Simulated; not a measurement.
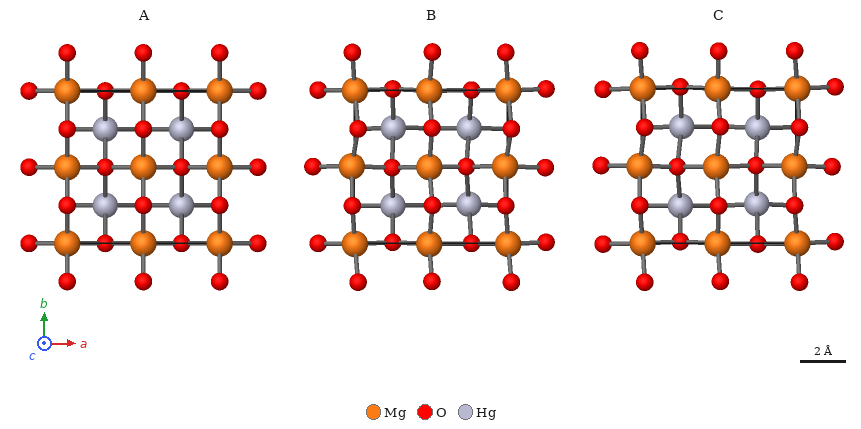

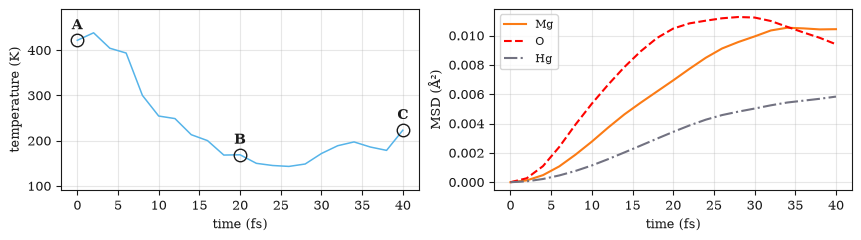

Molecular dynamics of a 16-atom cell of MgHgO2, 40 fs long. Frames (A at 0 fs, B at 20 fs, C at 40 fs) and the history of the run. The picture is a ball-and-stick view of the simulation cell, seen along the c axis. Bonds to atoms that aren't drawn are left out.

Theory: DFT, PBE, plane waves, PAW. Set-up: plane-wave cutoff 420 eV; k-point mesh 2 × 2 × 4; Fermi-Dirac smearing 0.039 eV; Langevin thermostat and barostat (NPT); set temperature 450 K; time step 2 fs.

Q: Describe the run.

A: In the second half of the run the atoms are, in the root-mean-square, this far from where they began (common drift taken out): O 0.10 Å, Mg 0.10 Å, Hg 0.07 Å. The run lasts only 40 fs, too short to tell vibration from diffusion. The mean temperature in the second half is 173 K (standard deviation 24 K). That is still far from the set 450 K: the thermostat hasn't settled it within this run. The potential energy in the second half lies on average 20.1 meV per atom above the first frame. The mean pressure there is 1.1 GPa. The volume ends +4.6 % from the start.

Timing: the PBE dynamics run behind this (16 atoms in its input) took 1.7 min of wall time on 4 threads of Arm Neoverse V2, with a peak memory of 0.97 GiB. The command was `dft run input.yaml --threads 4 --pin off --max-ram 3686MiB --backend cpu --events-out ev --progress --plain --runs-dir out`. The host was shared, so the time is rough. The program was a development build.
